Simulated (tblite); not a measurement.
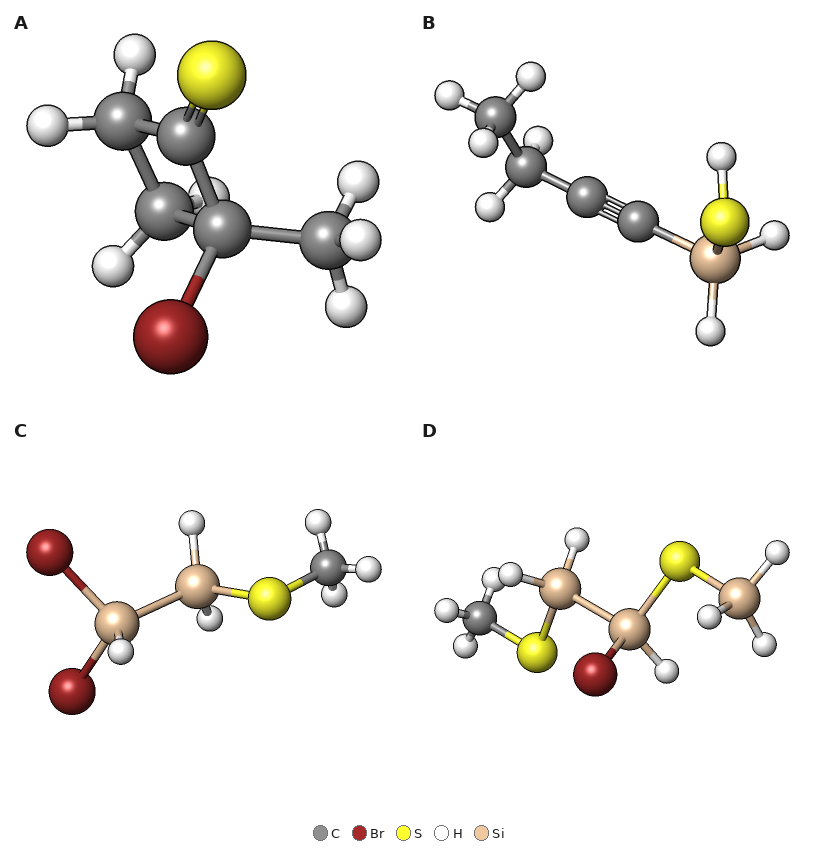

Simulated data, not a measurement (program: tblite).

Which panel belongs to which SMILES?
(1) CCC#C[SiH2]S
(2) CS[SiH2][SiH](Br)Br
(3) CS[SiH2][Si@H](Br)S[SiH3]
(4) C[C@]1(Br)CCC1=S

Answer. A is (4), B is (1), C is (2), D is (3).

Cost: 4 timed runs behind this (inputs of 12 to 16 atoms) took 0.32 to 1.8 s of wall time each, on one thread of Arm Neoverse N1 or Arm Neoverse V2. The hosts were shared, so the times are rough.
